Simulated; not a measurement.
# Single-point calculation of PtSe$_{2}$

The run: single-point calculation of PtSe$_{2}$ (R-3m, 3 atoms in the cell). Method and program: DFT, HSE06, plane waves, PAW (unnamed code).

The structure was built on a prototype by a generator. The run did not end well. The geometry comes from this level: r2scan-rvv10 (a point of a series of strains). It belongs to a series of runs on one base structure; here: hydrostatic strain +1.5%. Figures and captions count atoms from 1; the log counts them from 0 in places.

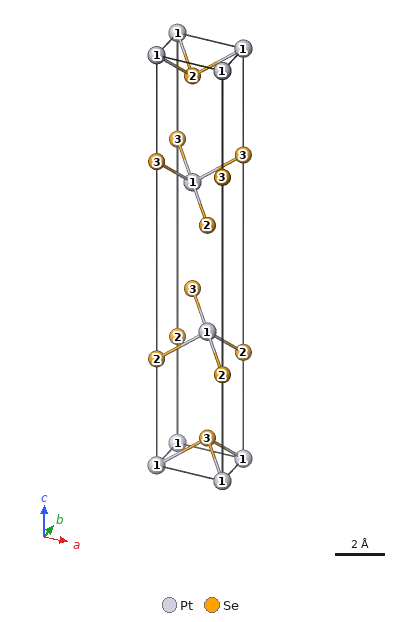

Figure 1. The structure as given in the input (ball-and-stick view of the cell 3 times as large as that of the calculation, set on its symmetry axes, seen slightly off an axis; atoms are numbered from 1 in the order of the input). Near neighbours in the crystal (not all of them lie inside the picture): Pt has 6 Se at 2.52 Å; Se has 3 Pt at 2.52 Å.

Input:
```yaml
crystal:
  lattice:
    - [1.8732026482, 1.0814940532, 5.8465469499]
    - [-1.8732026482, 1.0814940532, 5.8465469499]
    - [0.0, -2.1629881064, 5.8465469499]
  atoms:
    - { symbol: Pt, position: [0.0, 0.0, 0.0] }
    - { symbol: Se, position: [0.2593781011, 0.2593781011, 0.2593781011] }
    - { symbol: Se, position: [0.7406218989, 0.7406218989, 0.7406218989] }
kpoints:
  mp_grid: { grid: [6, 6, 6] }
  band_path:
    path:
      - [0.0, 0.0, 0.0]
      - [0.5, 0.5, 0.5]
      - [0.8105216082, 0.1894783918, 0.5]
      - [0.5, -0.1894783918, 0.1894783918]
      - [0.5, 0.0, 0.0]
      - [0.3447391959, -0.3447391959, 0.0]
      - [0.6552608041, 0.0, 0.3447391959]
      - [0.5, 0.0, 0.5]
      - [0.25, 0.25, -0.5]
      - [-0.0625, 0.0, 0.057292]
      - [0.226562, 0.226562, 0.484375]
    npoints: 1
hamiltonian:
  xc: hse06
scf:
  occupations: { method: fixed }
  n_extra_bands: 4
output:
  forces: true
  stress: true
  eigenvalues: true
  write_density: true
  write_potential: true
  elf: true
  volumetric_format: npy
```

Launched with:
```bash
dft run input.yaml --threads 4 --pin off --max-ram 3686MiB --backend cpu --events-out ev --progress --plain --runs-dir out
```

What the program printed:
```
Warning: output.stress: scf.convergence.dr2_threshold = 1e-7 eV (the SCF's general default) is looser than the 3e-10 eV advised for a printed stress (1e-10 eV for each atom of the cell: 3). What an SCF threshold leaves in a stress goes as its square root, and in the free energy as the threshold itself, and one threshold admits the most on a small cell: of the crystals measured, under no hybrid functional and no lock of the moments, on runs that ended without the residual-converged pass, on stresses that held no estimate of that error, the worst erred by over 100 MPa in a component at 1e-7 eV an atom and by under 5 at 1e-10. Set scf.convergence.dr2_threshold to 3e-10 eV or tighter. The threshold is an SCF's pass mark: one that does not reach it within its budget of iterations ends unconverged, or closes short of it on a stop that the run arms, and scf.convergence.dr2_threshold's page says what that costs each kind of run
Warning: output.stress: scf.exx.energy_threshold = 1e-6 eV is looser than the 3e-8 eV advised for a stress under a hybrid functional (1e-8 eV for each atom of the cell: 3). Every SCF of the exchange loop can meet its threshold on dr2 while the loop round them stops early: no threshold on dr2 bounds what that leaves in the stress. Set scf.exx.energy_threshold to 3e-8 eV or tighter. The threshold is the loop's pass mark: a loop that does not reach it within its budget of cycles ends unconverged, and scf.exx.energy_threshold's page has the law
basis.fft_grid_basis auto: the FFT boxes are laid along the combinations [[1, -1, 0], [0, 1, 0], [0, -1, 1]] of the cell's own vectors, 3.746, 6.234 and 3.746 Å long. The dense box has 27×45×27 points. Along the cell's own vectors, as sized, it would have 45×45×45, 2.78 times as many. Of the 12 symmetry operations that the crystal satisfies within crystal.symmetry.tolerance (time reversal apart; of a slab, those that keep its plane) the dense box along the cell's own vectors carries 12, and the one as laid loses 8 of those. basis.fft_grid_basis: typed keeps the cell's own vectors: state it where this run's energies or levels are differenced outside the engine with another run's, or held beside a run that keeps those vectors. Those combinations have planes normal to reciprocal vector 3, as the cell's own vectors have. Each planar average written beside output.write_density, output.write_potential has a row for each plane of the box: 27. The volumetric files lie along those combinations, not along the cell's own vectors: a cube or XSF file states them, and fields.json those of NumPy files.
scf.n_extra_bands = 4 over 25 filled bands (N_el = 50.0): the run solves 29 bands
Engine: dft, x86_64-unknown-linux-gnu
Pseudopotentials: kind: paw
Pseudopotential: Pt, paw, valence charge 18, recommended cutoff 420 eV (normal), Pt.paw
Pseudopotential: Se, paw, valence charge 16, recommended cutoff 420 eV (normal), Se.paw
Functional definition: HSE06
  parameter a = 0.25
  parameter omega = 0.11/bohr
  exchange = pbe_x - a*pbe_x_sr(omega) + a*exact_x_sr(omega)
  correlation = pbe_c
davidson cushion auto → on  (no smearing: the cushion is to keep the highest requested band from converging to the state above it; pin scf.eigensolver.cushion to override)
Crystal: 3 atoms, lattice volume = 71.066 Å³
Basis set: ecut = 420 eV, 1399 PW (Γ), FFT grids on a1−a2, a2, −a2+a3, exchange–correlation on 54×90×54 points (8 copies of the dense FFT grid, shifted against one another)
Bands: 29, of which v1, the nominal top of the filled ones, is band 25 counted from 1 (24 counted from 0)
Symmetry: 12 space group operations
Space group: R-3m (ITA 166), of the structure as read, at distance tolerance 4.1e-5 Å
k-points: 32 of 216
Non-local potential: Pt, projectors of the file, l = 0: 3, l = 1: 2, l = 2: 2, l = 3: 1
Non-local potential: Se, projectors of the file, l = 0: 2, l = 1: 2, l = 2: 3, l = 3: 1
PAW form: soft (Blöchl's): semilocal exchange-correlation on the pseudo side does not see the compensation charge
PAW frozen core: Pt, regenerated for the run's functional, and the local potential with it (the file was generated under x = pbe(κ = 0.804, μ = 0.2195149727645171), c = pbe(β = 0.06672455060314922))
PAW frozen core: Se, regenerated for the run's functional, and the local potential with it (the file was generated under x = pbe(κ = 0.804, μ = 0.2195149727645171), c = pbe(β = 0.06672455060314922))
PAW one-centre angular grid: Pt, 590 points (default); XC on 64 Gauss nodes
PAW one-centre angular grid: Se, 590 points (default); XC on 64 Gauss nodes
Initial density: superposition of atomic densities (neutral atoms: chi_scale 0, normalization atom), corrected by the library's trained network
Initial wavefunctions: pseudopotential atomic-orbital guess
Functional: x = pbe(κ = 0.804, μ = 0.2195149727645171), c = pbe(β = 0.06672455060314922), warm-up for x = pbe(κ = 0.804, μ = 0.2195149727645171) + 0.25 (exact − pbe) at short range (hse, ω = 0.20786987370883472 Å⁻¹), c = pbe(β = 0.06672455060314922); HSE06 as pw.x's `hse` composes it (authors' and Libxc's form: `xc: wpbeh`)
SCF iter   1: F=—  HF=-23462.353634 eV  |F-HF|=—  |Δ(HF+E_count)|=         —  Δρ=4.99e-3  dr2=1.88e-2  ethr=1.77e-3  ⟨swp⟩=7.1  Hψ=3774  notcnv=0
preconditioner: auto → none  [insulator: Δε(μ)=0.818 eV  Ē_g=8.966 eV  n_scr=22 (ndim 8)  ℏωp=20.7 eV  f_vac=0.147]
SCF iter   2: F=—  HF=-23462.356248 eV  |F-HF|=—  |Δ(HF+E_count)|=   2.61e-3  Δρ=4.62e-3  dr2=3.13e-2  ethr=3.76e-5  ⟨swp⟩=3.6  Hψ=2577  notcnv=0  defer=1
iter 3 solved again at ethr=2.78e-6 eV; its pass at ethr=3.76e-5 eV (dr2=1.39e-3 eV) is discarded
SCF iter   3: F=—  HF=-23462.350975 eV  |F-HF|=—  |Δ(HF+E_count)|=   5.27e-3  Δρ=1.25e-3  dr2=1.40e-3  ethr=2.78e-6  ⟨swp⟩=2.0  Hψ=4412  notcnv=0
SCF iter   4: F=-23462.350940 eV  HF=-23462.350881 eV  |F-HF|=5.86e-5  |Δ(HF+E_count)|=   9.34e-5  Δρ=4.12e-4  dr2=5.14e-5  ethr=2.78e-6  ⟨swp⟩=3.0  Hψ=2202  notcnv=0
SCF 1 stopped early in 4 iterations: F = -23462.350940 eV  dr2 = 5.14e-5
  greatest PAW one-centre occupation: 1.000 electrons in one spin orbital (limit 2), on the Pt atom at site 0 (counted from 0), in its partial waves of l = 0
Initial density: handed on by an earlier stage of this run
Initial wavefunctions: those handed on with the density
Functional: x = pbe(κ = 0.804, μ = 0.2195149727645171) + 0.25 (exact − pbe) at short range (hse, ω = 0.20786987370883472 Å⁻¹), c = pbe(β = 0.06672455060314922); HSE06 as pw.x's `hse` composes it (authors' and Libxc's form: `xc: wpbeh`)
Exchange kernel: α = 0.2500, screened, ω = 0.2079 Å⁻¹, Wigner–Seitz truncation, v(0) = 1046.5527 eV·Å³, q-mesh 6×6×6, nearest image of the exchange supercell L = 22.48 Å, pair-density grid 24×40×24, without the augmentation charges, whose exchange is taken in its separable form by FFT convolution over the k-point mesh (the finest that the files' search goes to), smooth part of the exact exchange by density-matrix convolution
Frozen-core exchange: fock
SCF iter   1: F=—  HF=-23467.572022 eV  |F-HF|=—  |Δ(HF+E_count)|=         —  Δρ=6.54e-3  dr2=1.19e-2  ethr=1.03e-6  ⟨swp⟩=6.9  Hψ=4271  notcnv=0
preconditioner: auto → none  [insulator: Δε(μ)=1.151 eV  Ē_g=10.388 eV  n_scr=22 (ndim 8)  ℏωp=20.7 eV  f_vac=0.152]
SCF iter   2: F=—  HF=-23467.561959 eV  |F-HF|=—  |Δ(HF+E_count)|=   1.01e-2  Δρ=3.10e-3  dr2=2.64e-3  ethr=1.03e-6  ⟨swp⟩=4.0  Hψ=3327  notcnv=0
SCF iter   3: F=—  HF=-23467.561482 eV  |F-HF|=—  |Δ(HF+E_count)|=   4.77e-4  Δρ=8.84e-4  dr2=1.63e-3  ethr=1.03e-6  ⟨swp⟩=3.0  Hψ=2937  notcnv=0
SCF iter   4: F=—  HF=-23467.576320 eV  |F-HF|=—  |Δ(HF+E_count)|=   1.48e-2  Δρ=1.26e-3  dr2=4.07e-4  ethr=3.14e-7  ⟨swp⟩=4.0  Hψ=3765  notcnv=0
SCF iter   5: F=—  HF=-23467.576200 eV  |F-HF|=—  |Δ(HF+E_count)|=   1.21e-4  Δρ=1.87e-4  dr2=7.31e-5  ethr=3.14e-7  ⟨swp⟩=3.0  Hψ=2674  notcnv=0
SCF iter   6: F=—  HF=-23467.576623 eV  |F-HF|=—  |Δ(HF+E_count)|=   4.23e-4  Δρ=2.56e-4  dr2=2.11e-5  ethr=1.72e-8  ⟨swp⟩=4.3  Hψ=3386  notcnv=0
SCF iter   7: F=-23467.576618 eV  HF=-23467.576618 eV  |F-HF|=6.40e-8  |Δ(HF+E_count)|=   5.21e-6  Δρ=1.44e-5  dr2=2.63e-6  ethr=1.72e-8  ⟨swp⟩=3.0  Hψ=2442  notcnv=0
SCF 2 stopped early in 7 iterations: F = -23467.576618 eV  dr2 = 2.63e-6
  Residual-converged pass: ⟨swp⟩=3.6  Hψ=2727  notcnv=0  max |occ|·‖R‖ = 6.6e-6 eV (tolerance 6.7e-6 eV)  dr2=2.64e-6  dr2_onsite=2.60e-8  max |Δocc| = 0.0e0
hybrid outer 1: dexx = +1.817e-2 eV, tail = 1.70e-4 eV
Exchange kernel: α = 0.2500, screened, ω = 0.2079 Å⁻¹, Wigner–Seitz truncation, v(0) = 1046.5527 eV·Å³, q-mesh 6×6×6, nearest image of the exchange supercell L = 22.48 Å, pair-density grid 24×40×24, without the augmentation charges, whose exchange is taken in its separable form by FFT convolution over the k-point mesh (the finest that the files' search goes to), smooth part of the exact exchange by density-matrix convolution
Frozen-core exchange: fock
SCF iter   1: F=—  HF=-23467.577099 eV  |F-HF|=—  |Δ(HF+E_count)|=         —  Δρ=1.03e-4  dr2=1.89e-6  ethr=1.70e-6  ⟨swp⟩=3.1  Hψ=2102  notcnv=0
preconditioner: auto → none  [insulator: Δε(μ)=1.222 eV  Ē_g=10.409 eV  n_scr=22 (ndim 8)  ℏωp=20.7 eV  f_vac=0.155]
SCF iter   2: F=—  HF=-23467.577103 eV  |F-HF|=—  |Δ(HF+E_count)|=   4.22e-6  Δρ=3.76e-5  dr2=4.26e-7  ethr=3.17e-9  ⟨swp⟩=4.1  Hψ=3597  notcnv=0
SCF iter   3: F=—  HF=-23467.577103 eV  |F-HF|=—  |Δ(HF+E_count)|=   9.33e-8  Δρ=1.40e-5  dr2=5.83e-8  ethr=6.00e-10  ⟨swp⟩=3.0  Hψ=2275  notcnv=0
SCF iter   4: F=—  HF=-23467.577103 eV  |F-HF|=—  |Δ(HF+E_count)|=   1.78e-7  Δρ=3.09e-6  dr2=4.03e-9  ethr=8.93e-11  ⟨swp⟩=4.1  Hψ=2918  notcnv=0  defer=6
SCF iter   5: F=—  HF=-23467.577103 eV  |F-HF|=—  |Δ(HF+E_count)|=   3.00e-9  Δρ=4.66e-7  dr2=9.49e-10  ethr=6.85e-12  ⟨swp⟩=3.1  Hψ=2840  notcnv=0
SCF iter   6: F=-23467.577103 eV  HF=-23467.577103 eV  |F-HF|=6.26e-10  |Δ(HF+E_count)|=   3.61e-9  Δρ=1.01e-6  dr2=8.03e-10  ethr=1.87e-12 (applied; sched 1.00e-12)  ⟨swp⟩=4.9  Hψ=2773  notcnv=0
SCF 3 converged in 6 iterations: F = -23467.577103 eV  dr2 = 8.03e-10
  Residual-converged pass: ⟨swp⟩=2.9  Hψ=2130  notcnv=0  max |occ|·‖R‖ = 5.4e-7 eV (tolerance 5.4e-7 eV)  dr2=8.05e-10  dr2_onsite=2.72e-11  max |Δocc| = 0.0e0
hybrid outer 2: dexx = +3.004e-6 eV, tail = 9.02e-8 eV, Δε = 1.91e-3 eV (about 7.03e-5 eV left of the loop's levels), ΔF = 4.87e-3 eV/Å (tail 1.41e-3)
Exchange kernel: α = 0.2500, screened, ω = 0.2079 Å⁻¹, Wigner–Seitz truncation, v(0) = 1046.5527 eV·Å³, q-mesh 6×6×6, nearest image of the exchange supercell L = 22.48 Å, pair-density grid 24×40×24, without the augmentation charges, whose exchange is taken in its separable form by FFT convolution over the k-point mesh (the finest that the files' search goes to), smooth part of the exact exchange by density-matrix convolution
Frozen-core exchange: fock
SCF iter   1: F=—  HF=-23467.577104 eV  |F-HF|=—  |Δ(HF+E_count)|=         —  Δρ=5.01e-6  dr2=7.78e-9  ethr=9.02e-10  ⟨swp⟩=3.6  Hψ=2167  notcnv=0
preconditioner: auto → none  [insulator: Δε(μ)=1.222 eV  Ē_g=10.410 eV  n_scr=22 (ndim 8)  ℏωp=20.7 eV  f_vac=0.155]
SCF iter   2: F=-23467.577104 eV  HF=-23467.577104 eV  |F-HF|=1.06e-10  |Δ(HF+E_count)|=  2.36e-10  Δρ=9.90e-7  dr2=4.88e-10  ethr=1.09e-11  ⟨swp⟩=3.9  Hψ=2853  notcnv=0
SCF 4 converged in 2 iterations: F = -23467.577104 eV  dr2 = 4.88e-10
  Residual-converged pass: ⟨swp⟩=2.7  Hψ=1950  notcnv=0  max |occ|·‖R‖ = 1.1e-6 eV (tolerance 1.1e-6 eV)  dr2=4.88e-10  dr2_onsite=1.06e-10  max |Δocc| = 0.0e0
```

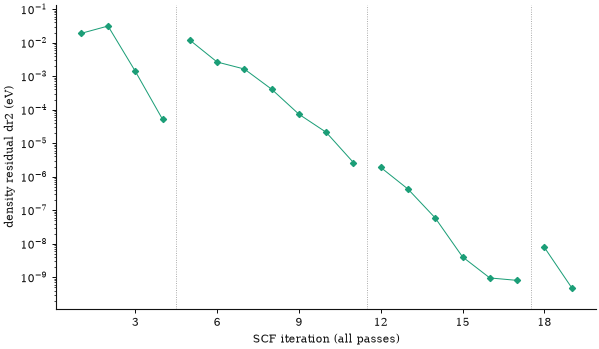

Figure 2. Convergence of the self-consistent field: density residual dr2 against the SCF iteration. The run starts with a semilocal functional; after that each stretch between dotted lines is one SCF of the hybrid functional between two exact rebuilds of the exchange operator by the outer loop. Early passes are stopped at a loose threshold. The passes take 4, 7, 6 and 2 iterations.

```
hybrid outer 3: dexx = +2.004e-9 eV, tail = 1.23e-9 eV, Δε = 1.23e-4 eV (about 2.15e-5 eV left of the loop's levels), ΔF = 4.62e-4 eV/Å (tail 3.70e-4)
NSCF: frozen V_eff on 11 k-points
```

Outcome:

| quantity | value |
| --- | --- |
| outcome | stopped at the time limit |
| space group (tolerance 0.01 Å) | R-3m (166) |
| hardware | 4 threads of Intel Xeon (Sapphire Rapids), 176 GiB of memory available, shared host |
| wall time | 2 min (CPU time 7.2 min) |
| peak memory | 3.1 GiB |

Diagnosis:

The run was cut off by its time limit, so the output is incomplete. Warnings of the run: the exchange loop's threshold is looser than advised for the stress; the SCF threshold is looser than advised for the printed stress.
